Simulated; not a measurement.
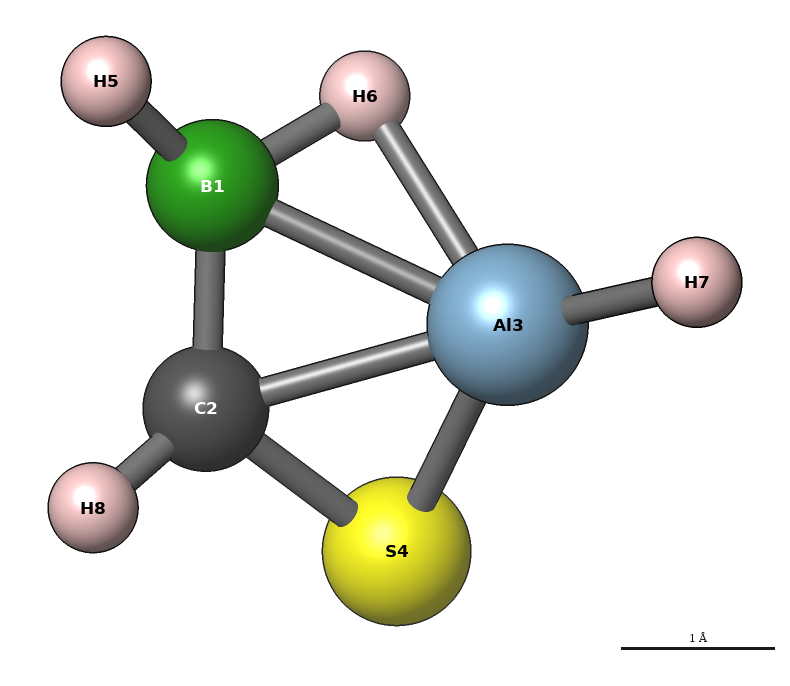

Orthographic view with a scale bar. The geometry was computed by an optimisation with PBE-D4/def2-SVP. No frequency run is at hand to confirm it as a minimum.

Write Cartesian coordinates in Å in the frame of the picture: x to the right, y up, z towards the viewer, origin at the mean of the atomic positions.

```xyz
8
CH4AlBS
B   -0.73   0.78  -0.04
C   -0.77  -0.68  -0.27
Al   1.21  -0.13   0.15
S    0.48  -1.62  -1.25
H   -1.43   1.47   0.68
H    0.28   1.37  -0.58
H    2.46   0.15   1.08
H   -1.51  -1.34   0.23
```

The calculation behind this (8 atoms in its input) needed 28 s of wall time on 2 threads of Arm Neoverse V2. The host was shared with other jobs. The program was a development build.
